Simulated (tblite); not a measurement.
Geometry relaxation of SiNH2Cl

SiNH2Cl, SMILES N[Si]Cl, computed with GFN2-xTB geometry optimisation, gas phase (tblite 0.8.0).

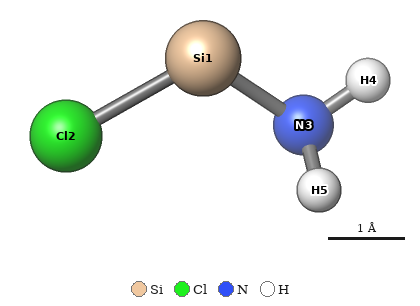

Figure 1. The structure as given in the input (ball-and-stick view, seen on its broad side; atoms are numbered from 1 in the order of the input). Bond lengths as drawn: Cl–Si 2.10 Å, H–N 1.04 to 1.07 Å and N–Si 1.77 Å.

Input:
```
{"job": {"kind": "relax", "xc": "GFN2-xTB", "basis": "xTB"}, "charge": 0, "multiplicity": 1}
Si     0.702515    -0.767819     0.336806
Cl     2.466757     0.252476    -0.179350
N     -0.725533     0.079002    -0.290874
H     -1.565198    -0.512072    -0.125038
H     -0.855967     0.966826     0.283818
```

The first line tells a small driver script what to run in tblite; the rest is the geometry in Å.

Run as:
```bash
OMP_NUM_THREADS=1 python <driver script> task.json out
```

Log:
```
step      E/eV     max force
  0    -278.13217    1.999
  1    -278.21998    1.154
  2    -278.27448    1.074
  3    -278.34390    1.061
  4    -278.43421    1.467
  5    -278.47325    0.918
  6    -278.49481    0.556
  7    -278.50876    0.612
  8    -278.53233    0.740
  9    -278.54966    0.605
 10    -278.56378    0.445
 11    -278.57244    0.433
 12    -278.58763    0.546
 13    -278.59633    0.343
 14    -278.60071    0.377
 15    -278.60401    0.344
 16    -278.61153    0.320
 17    -278.61743    0.244
 18    -278.62123    0.261
 19    -278.62385    0.188
 20    -278.62679    0.169
 21    -278.63096    0.170
 22    -278.63505    0.140
 23    -278.63663    0.133
 24    -278.63706    0.105
 25    -278.63758    0.067
 26    -278.63787    0.057
 27    -278.63839    0.056
 28    -278.63907    0.078
 29    -278.64001    0.081
 30    -278.64050    0.053
 31    -278.64062    0.025
 32    -278.64063    0.005
```

Trajectory as extended XYZ (Å, eV, eV/Å), 33 frames, from step=0 to step=32:
```
5
Properties=species:S:1:pos:R:3:forces:R:3 step=0 energy=-278.13217
Si    0.7025   -0.7678    0.3368   -0.0200  -0.3950  -0.2100
Cl    2.4668    0.2525   -0.1794   -0.5350   0.1750  -0.0380
N    -0.7255    0.0790   -0.2909   -0.1450   0.6210   1.8950
H    -1.5652   -0.5121   -0.1250    0.6930   0.7410  -0.3580
H    -0.8560    0.9668    0.2838    0.0070  -1.1410  -1.2880
5
Properties=species:S:1:pos:R:3:forces:R:3 step=1 energy=-278.21998
Si    0.7022   -0.7735    0.3338   -0.0620  -0.3730  -0.2110
Cl    2.4591    0.2550   -0.1799   -0.5110   0.1860  -0.0310
N    -0.7276    0.0879   -0.2638    0.4690  -0.3130   1.0070
H    -1.5553   -0.5015   -0.1302    0.2730   0.4770  -0.2430
H    -0.8559    0.9505    0.2654   -0.1690   0.0240  -0.5230
5
Properties=species:S:1:pos:R:3:forces:R:3 step=2 energy=-278.27448
Si    0.7007   -0.7843    0.3277    0.1040  -0.5040  -0.1120
Cl    2.4443    0.2603   -0.1808   -0.4630   0.2100  -0.0210
N    -0.7172    0.0836   -0.2303    0.7360  -0.7130   0.3220
H    -1.5453   -0.4864   -0.1377   -0.1590   0.1100  -0.1660
H    -0.8598    0.9453    0.2465   -0.2180   0.8970  -0.0240
5
Properties=species:S:1:pos:R:3:forces:R:3 step=3 energy=-278.34390
Si    0.7020   -0.8081    0.3189    0.4700  -0.7610   0.0600
Cl    2.4175    0.2708   -0.1823   -0.3670   0.2420   0.0000
N    -0.6923    0.0675   -0.1828    0.3740  -0.3230   0.0630
H    -1.5366   -0.4668   -0.1503   -0.4200  -0.2170  -0.1410
H    -0.8682    0.9551    0.2219   -0.0580   1.0600   0.0190
5
Properties=species:S:1:pos:R:3:forces:R:3 step=4 energy=-278.43421
Si    0.7188   -0.8750    0.3039    0.8460  -0.9280   0.1740
Cl    2.3568    0.2975   -0.1852   -0.1350   0.2560   0.0460
N    -0.6426    0.0388   -0.0821   -1.2700   0.7330   0.0320
H    -1.5274   -0.4333   -0.1790    0.0070  -0.3070  -0.0650
H    -0.8831    0.9904    0.1677    0.5530   0.2470  -0.1870
5
Properties=species:S:1:pos:R:3:forces:R:3 step=5 energy=-278.47325
Si    0.7352   -0.9115    0.2999    0.1620  -0.3430  -0.0190
Cl    2.3321    0.3108   -0.1856   -0.0650   0.2210   0.0620
N    -0.6406    0.0354   -0.0447   -0.7250   0.5490   0.1210
H    -1.5227   -0.4239   -0.1904   -0.0610  -0.3700  -0.0120
H    -0.8814    1.0076    0.1461    0.6880  -0.0570  -0.1520
5
Properties=species:S:1:pos:R:3:forces:R:3 step=6 energy=-278.49481
Si    0.7416   -0.9289    0.2975   -0.3410   0.1200  -0.1540
Cl    2.3226    0.3197   -0.1845   -0.0750   0.1740   0.0740
N    -0.6504    0.0413   -0.0319   -0.0300  -0.1510   0.1470
H    -1.5237   -0.4288   -0.1941   -0.0930  -0.2480   0.0240
H    -0.8676    1.0151    0.1383    0.5390   0.1050  -0.0900
5
Properties=species:S:1:pos:R:3:forces:R:3 step=7 energy=-278.50876
Si    0.7426   -0.9472    0.2914   -0.4700   0.3370  -0.1970
Cl    2.3071    0.3321   -0.1828   -0.0750   0.1250   0.0910
N    -0.6525    0.0388   -0.0076   -0.0010  -0.2770   0.1120
H    -1.5240   -0.4317   -0.1998    0.0320  -0.0880   0.0910
H    -0.8506    1.0264    0.1241    0.5150  -0.0960  -0.0960
5
Properties=species:S:1:pos:R:3:forces:R:3 step=8 energy=-278.53233
Si    0.7334   -0.9631    0.2792   -0.4950   0.5050  -0.2200
Cl    2.2875    0.3530   -0.1769   -0.1200   0.0480   0.1110
N    -0.6666    0.0334    0.0200    0.3550  -0.3250   0.1170
H    -1.5260   -0.4448   -0.2028   -0.0430   0.1410   0.1270
H    -0.8058    1.0400    0.1059    0.3020  -0.3690  -0.1350
5
Properties=species:S:1:pos:R:3:forces:R:3 step=9 energy=-278.54966
Si    0.7211   -0.9690    0.2671   -0.2330   0.3710  -0.1690
Cl    2.2701    0.3696   -0.1707   -0.1330   0.0150   0.1170
N    -0.6713    0.0257    0.0431    0.1400  -0.1650   0.0180
H    -1.5293   -0.4521   -0.2034    0.0650   0.3430   0.1820
H    -0.7680    1.0443    0.0893    0.1620  -0.5640  -0.1490
5
Properties=species:S:1:pos:R:3:forces:R:3 step=10 energy=-278.56378
Si    0.7067   -0.9626    0.2558    0.1880  -0.0010  -0.0840
Cl    2.2583    0.3814   -0.1631   -0.1340   0.0280   0.1090
N    -0.6759    0.0179    0.0525   -0.0230   0.0100  -0.0310
H    -1.5330   -0.4549   -0.1979   -0.0290   0.3810   0.1620
H    -0.7336    1.0365    0.0781   -0.0030  -0.4170  -0.1550
5
Properties=species:S:1:pos:R:3:forces:R:3 step=11 energy=-278.57244
Si    0.7043   -0.9680    0.2462    0.3710  -0.1730  -0.0390
Cl    2.2421    0.3919   -0.1574   -0.0890   0.0420   0.1000
N    -0.6729    0.0102    0.0695   -0.2740   0.2150  -0.1170
H    -1.5345   -0.4462   -0.1958   -0.0150   0.3320   0.1760
H    -0.7164    1.0306    0.0628    0.0060  -0.4160  -0.1190
5
Properties=species:S:1:pos:R:3:forces:R:3 step=12 energy=-278.58763
Si    0.7062   -0.9763    0.2290    0.4180  -0.3500   0.0050
Cl    2.2148    0.4095   -0.1451    0.0090   0.0940   0.0740
N    -0.6715   -0.0006    0.0897   -0.2550   0.1730  -0.1410
H    -1.5395   -0.4249   -0.1862   -0.1810   0.1250   0.1330
H    -0.6874    1.0108    0.0380    0.0090  -0.0420  -0.0720
5
Properties=species:S:1:pos:R:3:forces:R:3 step=13 energy=-278.59633
Si    0.7129   -0.9964    0.2105    0.1850  -0.2170   0.0070
Cl    2.1836    0.4319   -0.1326    0.0830   0.0950   0.0590
N    -0.6717   -0.0115    0.1178   -0.0990   0.2500  -0.2120
H    -1.5467   -0.4043   -0.1786   -0.1960   0.0120   0.1430
H    -0.6554    0.9987    0.0082    0.0270  -0.1400   0.0040
5
Properties=species:S:1:pos:R:3:forces:R:3 step=14 energy=-278.60071
Si    0.7186   -1.0000    0.2038   -0.0320  -0.1270  -0.0030
Cl    2.1777    0.4393   -0.1251    0.1020   0.1100   0.0510
N    -0.6733   -0.0121    0.1135    0.1430  -0.3010  -0.1190
H    -1.5561   -0.3935   -0.1679   -0.2400  -0.0550   0.1160
H    -0.6443    0.9847    0.0011    0.0270   0.3730  -0.0460
5
Properties=species:S:1:pos:R:3:forces:R:3 step=15 energy=-278.60401
Si    0.7191   -1.0056    0.1984   -0.0840  -0.0570  -0.0080
Cl    2.1727    0.4477   -0.1199    0.0780   0.0780   0.0540
N    -0.6754   -0.0158    0.1155    0.2280  -0.2210  -0.1330
H    -1.5628   -0.3905   -0.1618   -0.2100  -0.0380   0.1180
H    -0.6311    0.9826   -0.0069   -0.0120   0.2380  -0.0300
5
Properties=species:S:1:pos:R:3:forces:R:3 step=16 energy=-278.61153
Si    0.7207   -1.0146    0.1902   -0.1360   0.0710  -0.0320
Cl    2.1727    0.4629   -0.1076   -0.0120  -0.0100   0.0630
N    -0.6766   -0.0235    0.1039    0.2210  -0.1640  -0.1620
H    -1.5842   -0.3841   -0.1419    0.0090   0.0380   0.1490
H    -0.6100    0.9777   -0.0193   -0.0820   0.0650  -0.0180
5
Properties=species:S:1:pos:R:3:forces:R:3 step=17 energy=-278.61743
Si    0.7223   -1.0161    0.1886   -0.1080   0.1070  -0.0590
Cl    2.1840    0.4683   -0.0985   -0.1020  -0.0690   0.0710
N    -0.6751   -0.0298    0.0778    0.1270  -0.0890  -0.1360
H    -1.6020   -0.3796   -0.1208    0.1810   0.0630   0.1510
H    -0.6066    0.9756   -0.0218   -0.0980  -0.0120  -0.0280
5
Properties=species:S:1:pos:R:3:forces:R:3 step=18 energy=-278.62123
Si    0.7239   -1.0138    0.1893   -0.0420   0.0590  -0.0700
Cl    2.1944    0.4672   -0.0926   -0.1430  -0.0820   0.0720
N    -0.6718   -0.0345    0.0533    0.0190   0.0420  -0.0940
H    -1.6105   -0.3750   -0.1040    0.2250   0.0150   0.1310
H    -0.6134    0.9745   -0.0206   -0.0590  -0.0340  -0.0390
5
Properties=species:S:1:pos:R:3:forces:R:3 step=19 energy=-278.62385
Si    0.7249   -1.0118    0.1876    0.0050  -0.0140  -0.0640
Cl    2.1963    0.4656   -0.0873   -0.1350  -0.0640   0.0660
N    -0.6690   -0.0373    0.0385    0.0070   0.1370  -0.0580
H    -1.6118   -0.3704   -0.0915    0.1440  -0.0640   0.1030
H    -0.6178    0.9723   -0.0219   -0.0210   0.0050  -0.0470
5
Properties=species:S:1:pos:R:3:forces:R:3 step=20 energy=-278.62679
Si    0.7260   -1.0123    0.1815    0.0310  -0.0820  -0.0530
Cl    2.1918    0.4661   -0.0778   -0.1000  -0.0370   0.0550
N    -0.6652   -0.0395    0.0238   -0.0210   0.1600  -0.0280
H    -1.6126   -0.3649   -0.0737    0.0790  -0.1260   0.0800
H    -0.6174    0.9690   -0.0285    0.0100   0.0850  -0.0540
5
Properties=species:S:1:pos:R:3:forces:R:3 step=21 energy=-278.63096
Si    0.7259   -1.0156    0.1702    0.0440  -0.1410  -0.0370
Cl    2.1809    0.4677   -0.0621   -0.0340   0.0000   0.0390
N    -0.6599   -0.0403    0.0037   -0.0570   0.1600   0.0070
H    -1.6113   -0.3610   -0.0456    0.0240  -0.1520   0.0520
H    -0.6131    0.9675   -0.0409    0.0230   0.1320  -0.0610
5
Properties=species:S:1:pos:R:3:forces:R:3 step=22 energy=-278.63505
Si    0.7241   -1.0227    0.1554    0.0200  -0.1300  -0.0280
Cl    2.1648    0.4703   -0.0431    0.0480   0.0290   0.0220
N    -0.6546   -0.0380   -0.0160   -0.0770   0.1070   0.0450
H    -1.6063   -0.3614   -0.0133    0.0040  -0.1090   0.0210
H    -0.6055    0.9701   -0.0577    0.0060   0.1030  -0.0600
5
Properties=species:S:1:pos:R:3:forces:R:3 step=23 energy=-278.63663
Si    0.7215   -1.0281    0.1486   -0.0180  -0.0560  -0.0320
Cl    2.1560    0.4711   -0.0364    0.0820   0.0260   0.0180
N    -0.6534   -0.0337   -0.0177    0.0690   0.0800   0.0510
H    -1.5994   -0.3663   -0.0035   -0.1080  -0.0770   0.0110
H    -0.6021    0.9754   -0.0656   -0.0250   0.0270  -0.0490
5
Properties=species:S:1:pos:R:3:forces:R:3 step=24 energy=-278.63706
Si    0.7206   -1.0329    0.1439   -0.0290   0.0260  -0.0380
Cl    2.1541    0.4736   -0.0309    0.0720  -0.0050   0.0180
N    -0.6514   -0.0319   -0.0213   -0.0810  -0.0180   0.0650
H    -1.6009   -0.3682    0.0053    0.0720   0.0140  -0.0020
H    -0.5997    0.9778   -0.0717   -0.0330  -0.0170  -0.0420
5
Properties=species:S:1:pos:R:3:forces:R:3 step=25 energy=-278.63758
Si    0.7196   -1.0323    0.1466   -0.0220   0.0490  -0.0400
Cl    2.1570    0.4721   -0.0360    0.0540  -0.0170   0.0230
N    -0.6526   -0.0299   -0.0119    0.0130   0.0020   0.0450
H    -1.5985   -0.3713   -0.0047   -0.0110  -0.0010   0.0100
H    -0.6029    0.9798   -0.0687   -0.0340  -0.0330  -0.0380
5
Properties=species:S:1:pos:R:3:forces:R:3 step=26 energy=-278.63787
Si    0.7192   -1.0313    0.1474    0.0000   0.0430  -0.0380
Cl    2.1598    0.4711   -0.0382    0.0420  -0.0220   0.0250
N    -0.6529   -0.0291   -0.0067   -0.0030   0.0020   0.0320
H    -1.5980   -0.3726   -0.0095   -0.0110  -0.0010   0.0160
H    -0.6055    0.9802   -0.0677   -0.0280  -0.0210  -0.0360
5
Properties=species:S:1:pos:R:3:forces:R:3 step=27 energy=-278.63839
Si    0.7184   -1.0296    0.1457    0.0400   0.0260  -0.0300
Cl    2.1644    0.4694   -0.0388    0.0260  -0.0270   0.0250
N    -0.6532   -0.0274    0.0013   -0.0470  -0.0030   0.0120
H    -1.5972   -0.3748   -0.0134   -0.0010   0.0030   0.0230
H    -0.6098    0.9809   -0.0694   -0.0170   0.0000  -0.0300
5
Properties=species:S:1:pos:R:3:forces:R:3 step=28 energy=-278.63907
Si    0.7180   -1.0278    0.1399    0.0700   0.0060  -0.0190
Cl    2.1696    0.4673   -0.0353    0.0120  -0.0270   0.0210
N    -0.6537   -0.0258    0.0074   -0.0780  -0.0020  -0.0070
H    -1.5965   -0.3767   -0.0113    0.0030   0.0060   0.0250
H    -0.6147    0.9815   -0.0753   -0.0060   0.0170  -0.0210
5
Properties=species:S:1:pos:R:3:forces:R:3 step=29 energy=-278.64001
Si    0.7184   -1.0253    0.1273    0.0770  -0.0120  -0.0040
Cl    2.1771    0.4644   -0.0248   -0.0030  -0.0200   0.0120
N    -0.6550   -0.0240    0.0103   -0.0780   0.0020  -0.0200
H    -1.5965   -0.3786    0.0007    0.0010   0.0040   0.0190
H    -0.6215    0.9820   -0.0881    0.0030   0.0250  -0.0060
5
Properties=species:S:1:pos:R:3:forces:R:3 step=30 energy=-278.64050
Si    0.7197   -1.0239    0.1173    0.0440  -0.0120   0.0030
Cl    2.1814    0.4626   -0.0147   -0.0070  -0.0090   0.0030
N    -0.6560   -0.0235    0.0059   -0.0500  -0.0070  -0.0140
H    -1.5974   -0.3787    0.0149    0.0080   0.0050   0.0080
H    -0.6251    0.9820   -0.0981    0.0050   0.0220   0.0010
5
Properties=species:S:1:pos:R:3:forces:R:3 step=31 energy=-278.64062
Si    0.7206   -1.0237    0.1148    0.0140  -0.0060   0.0020
Cl    2.1819    0.4622   -0.0111   -0.0020  -0.0020   0.0000
N    -0.6565   -0.0240    0.0009   -0.0230  -0.0090  -0.0040
H    -1.5980   -0.3781    0.0212    0.0090   0.0030   0.0010
H    -0.6254    0.9820   -0.1005    0.0030   0.0130   0.0010
5
Properties=species:S:1:pos:R:3:forces:R:3 step=32 energy=-278.64063
Si    0.7209   -1.0239    0.1152    0.0020  -0.0010   0.0010
Cl    2.1814    0.4623   -0.0111    0.0000   0.0000   0.0000
N    -0.6566   -0.0243   -0.0008   -0.0040  -0.0020   0.0000
H    -1.5982   -0.3778    0.0219    0.0020   0.0000   0.0000
H    -0.6249    0.9821   -0.0999    0.0010   0.0030   0.0000
```

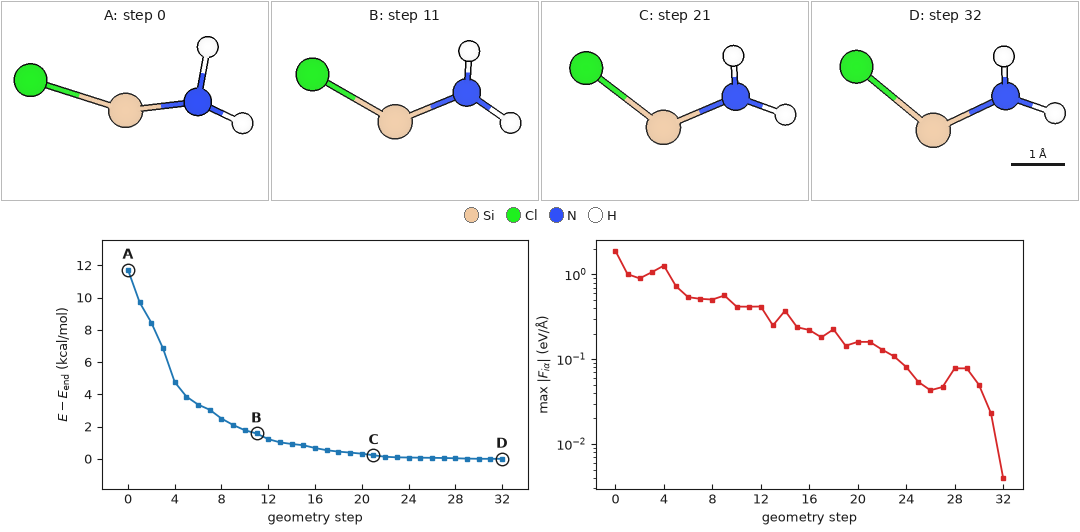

Figure 2. Frames of the relaxation (ball-and-stick view, seen at a tilt) above the curves, on which the letters mark them (steps are counted from 0).

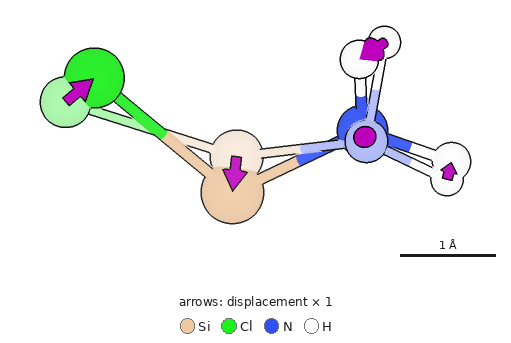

Figure 3. Start (faint) and end (solid) with the displacements as pink arrows, at true length (ball-and-stick view, seen at a tilt). The two geometries are laid on each other by the best rigid fit. The atom that moves furthest after the best rigid fit is H5 (0.40 Å). Largest moves by element: H 0.40 Å, Cl 0.39 Å, Si 0.38 Å, N 0.32 Å. Among the contacts that change: Si1–N3 1.775 → 1.706 Å, N3–H5 1.066 → 1.012 Å, N3–H4 1.040 → 1.006 Å, Si1–Cl2 2.102 → 2.088 Å. Among the angles that change: Si1–N3–H5 107.8° → 124.3°, Si1–N3–H4 108.8° → 123.3°, Cl2–Si1–N3 110.9° → 98.3°. After 32 geometry steps the energy has fallen by 11.7 kcal/mol. Largest force component: 1.9 eV/Å at the start, 0.004 eV/Å at the end. (Atoms are counted from 1 in the order of the input.)

Key numbers:

```json
{"quantity": "outcome", "value": "converged"}
{"quantity": "total energy", "value": "−278.6406 eV"}
{"quantity": "hardware", "value": "1 CPU thread, shared host"}
{"quantity": "wall time", "value": "0.55 s"}
{"quantity": "peak memory", "value": "0.18 GiB"}
```

Hardware: one thread of Arm Neoverse N1. The machine was shared with other jobs.
